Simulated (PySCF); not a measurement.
## Electronic structure of C2H9B2NS in real space

Input

```
{"job": {"kind": "uv", "xc": "PBE0", "basis": "def2-SVPD", "nstates": 6, "ntriplets": 2}, "charge": 0, "multiplicity": 1}
B     -1.441441     1.243768    -0.079892
C     -0.994832    -0.201784    -0.461321
B     -0.072605    -0.759191     0.724971
N     -0.630860    -1.525647     1.740547
S      1.710916    -0.450645     0.846970
C      2.093582     0.573000    -0.614172
H     -0.866537     2.183992    -0.478334
H     -2.342267     1.400815     0.651517
H     -1.848644    -0.875920    -0.536019
H     -0.451038    -0.240776    -1.404689
H     -0.095069    -1.895512     2.507560
H     -1.609500    -1.746990     1.799867
H      2.001169    -0.027928    -1.514144
H      3.119438     0.906825    -0.498262
H      1.423272     1.423982    -0.648961
```

Launched as:

```sh
OMP_NUM_THREADS=1 python probes_run.py task.json out
```

Geometry: GFN2-xTB.

Level of theory: PBE0/def2-SVPD, SCF density, gas phase in PySCF 2.14.0.

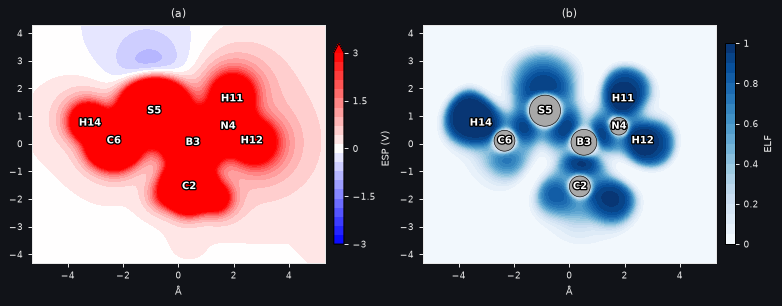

Figure 1. (a) molecular electrostatic potential; (b) electron localisation function on the plane of atoms C2, B3 and N4. Grey discs cover the atomic cores in the ELF map.

Q: Interpret the plot.

A:
- The plane passes through C, B, N, S and H nuclei.
- B–N (1.39 Å): the ELF peaks at about 0.95 between the atoms; a short, strongly polar bond.
- B–S (1.81 Å): the ELF peaks at about 0.95 between the atoms; a covalent bond.
- C–S (1.82 Å): the ELF peaks at about 0.95 between the atoms: localised, covalent bonding.
- N–H (1.01 Å): the ELF climbs to about 1 towards the hydrogen, as it does in any bond to H: a covalent bond by its length.
- C–B (1.60 Å): the ELF peaks at about 0.95 between the atoms; a covalent bond.
- The ELF also peaks beside S5, away from the bonds: lone-pair regions.
- In this plane, outside the dense part of the molecule, the potential is most negative (−0.8 V) near S5.

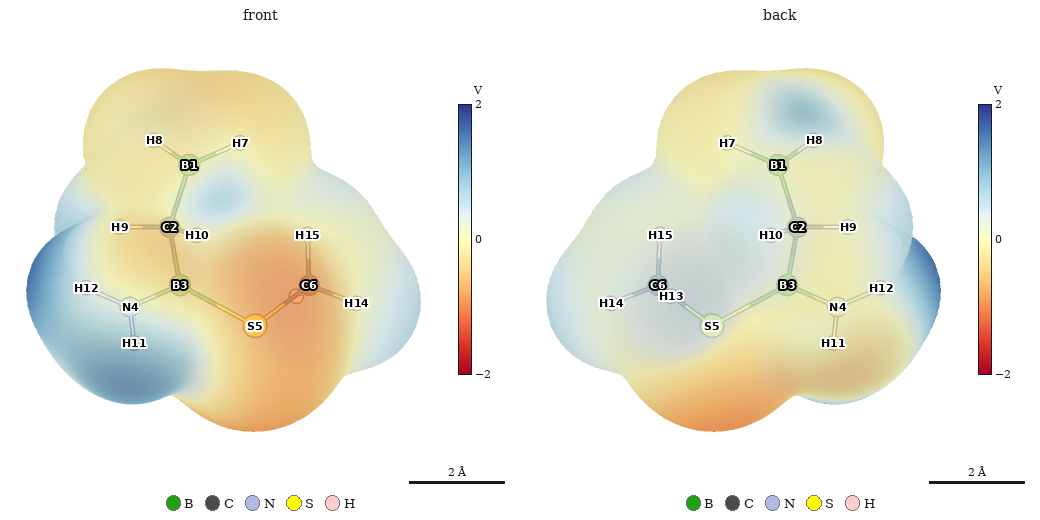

Figure 2. The electrostatic potential painted on the density surface at 0.001 e/bohr³, seen from the front and from behind; red is negative and blue positive.

Q: Which sites attract a positive test charge, and which a negative one?

A: A positive charge is drawn to the negative regions and a negative charge to the positive ones. The most negative region (about −0.9 V, or −21 kcal/mol for a unit charge) lies over S5, the most positive (about +1.5 V, or +35 kcal/mol for a unit charge) over H12.

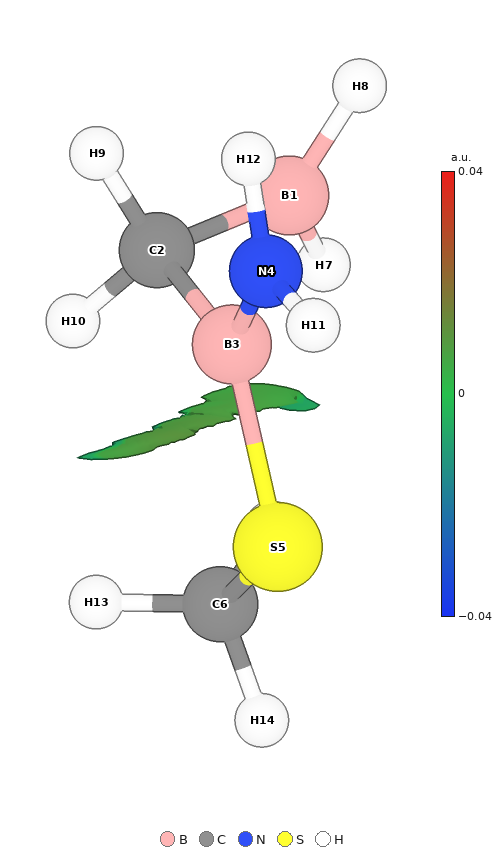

Figure 3. Non-covalent interaction (NCI) plot: the surface where the reduced density gradient is 0.5, for densities under 0.05 a.u., coloured by sign(λ₂)ρ; seen at an oblique angle.

Q: Which non-covalent interactions does the plot reveal?

A: Between H10 and C2 on one side and C6 and H13 on the other: a weak contact, attractive (blue-green) on one side and crowded (olive to red) on the other.

The TDDFT PBE0/def2-SVPD run behind this (15 atoms in its input) took 31 s of wall time on one thread of Arm Neoverse V1, with a peak memory of 0.82 GiB. The host was shared with other jobs, which can slow a run.
